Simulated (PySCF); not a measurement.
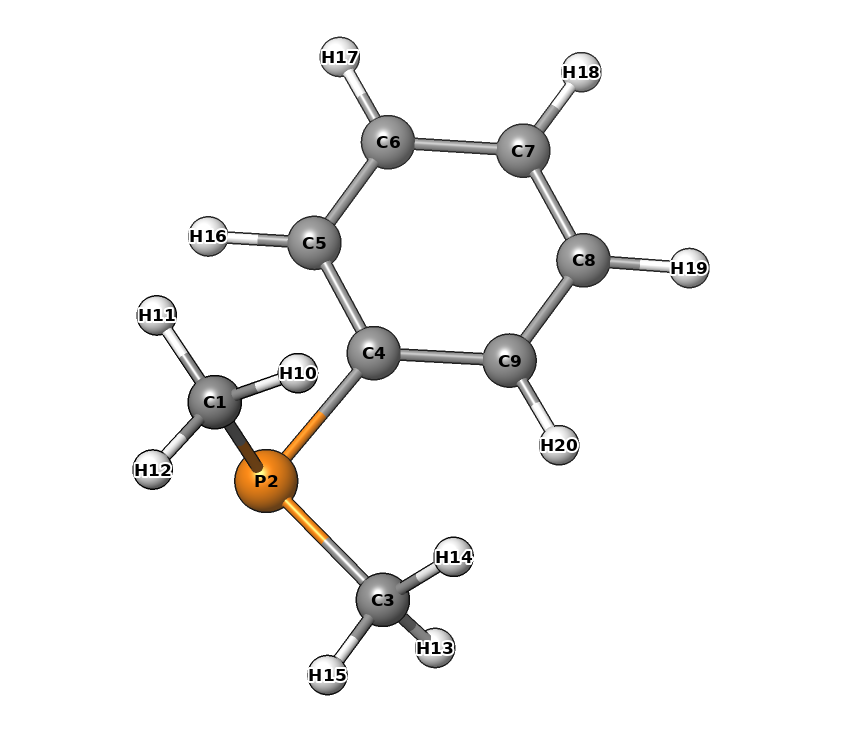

Computed geometry: PBE0-D3(BJ)/def2-SVP optimisation. No frequency run is at hand to confirm it as a minimum. Level of theory: delta-SCF UKS SCAN, pcX-2 on the ionised atom, pcseg-1 elsewhere, spin-free X2C (PySCF 2.14.0).

Give the core-electron binding energies (to vacuum; p and d levels without spin–orbit splitting) of C1 1s, P2 1s, P2 2p, C4 1s, C5 1s, C6 1s, C7 1s.

```tsv
atom	level	binding energy (eV)
C1	1s	290.2
P2	1s	2149.5
P2	2p	136.2
C4	1s	289.9
C5	1s	290.0
C6	1s	290.1
C7	1s	290.0
```

Time and hardware: the PySCF run behind this (20 atoms in its input) took 83 s of wall time on one thread of AMD EPYC 7R13, with a peak memory of 0.96 GiB. The host was shared, so the time is rough.
